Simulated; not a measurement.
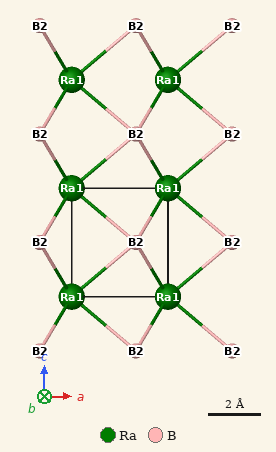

This is the input geometry for a relaxation of a crystal of RaB (built on the WC type) (coarse preliminary run). The picture is a ball-and-stick view of the cell of the calculation, repeated 1 × 1 × 2 with one cell outlined, seen along the b axis.

Method: DFT PBEsol, scalar-relativistic, plane waves, PAW.

Input file:
```yaml
crystal:
  lattice:
    - [4.3445707732, 0.0, 0.0]
    - [-2.1722853866, 3.7625086581, 0.0]
    - [0.0, 0.0, 4.2400858266]
  atoms:
    - { symbol: Ra, position: [0.0, 0.0, 0.0] }
    - { symbol: B, position: [0.6666666667, 0.3333333333, 0.5] }
basis:
  ecutwfc: 600
  ecutrho_ratio: 5
kpoints:
  mp_grid: { grid: [6, 6, 4] }
hamiltonian:
  xc: pbesol
scf:
  occupations: { method: gaussian, width: 0.05 }
output:
  forces: true
  stress: true
  eigenvalues: true
relax:
  f_tol: 0.04
  max_steps: 40
  cell: { stress_tol: 0.4, fix: [volume] }
```

Question: What does the optimiser find from here?

Answer: The atoms keep their places relative to the cell (all moves are under 0.005 Å). The drawn cell changes at constant volume: a = b 4.345 → 4.488 Å (+3.3 %), c 4.240 → 3.974 Å (−6.3 %). Near-neighbour distances that change, for instance: Ra1–B2 3.284 → 3.265 Å. Among the angles between lasting bonds that change: B2–Ra1–B2 80.4° → 75.0°, Ra1–B2–Ra1 80.4° → 75.0°, Ra1–B2–Ra1 82.8° → 86.8°. The space group stays P-6m2 (No. 187). The energy falls by 21.1 meV per atom in 2 accepted moves (3 points after the start). All forces vanish by symmetry, so only the cell relaxes. The pressure goes from −3.27 to −3.57 GPa. The SCF was repeated once at an unchanged geometry on a basis and grid sized afresh for the cell, which shifted the energy by less than 0.05 meV per atom at most.

The structure at the end:

```
CELL_PARAMETERS angstrom
4.48792 0.00000 0.00000
-2.24396 3.88665 0.00000
0.00000 0.00000 3.97355
ATOMIC_POSITIONS crystal
Ra 0.00000 0.00000 0.00000
B 0.66667 0.33333 0.50000
```

After the run, drawn alike:

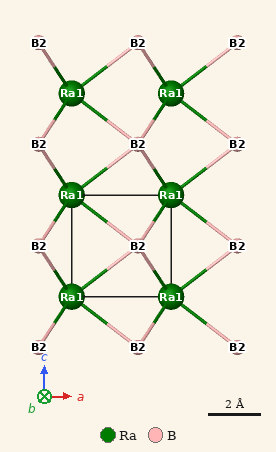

Limits of the set-up: the k-point mesh is coarse for a cell with partly filled bands.

Time and hardware: the PBEsol fixed-volume relaxation behind this (2 atoms in its input) took 8.1 s of wall time on 4 threads of Arm Neoverse N1, with a peak memory of 0.5 GiB. Launch command: `dft run input.yaml --threads 4 --pin off --max-ram 4096MiB --backend cpu --events-out ev --progress --plain --runs-dir out`. The host was shared with other jobs. The program was a development build.
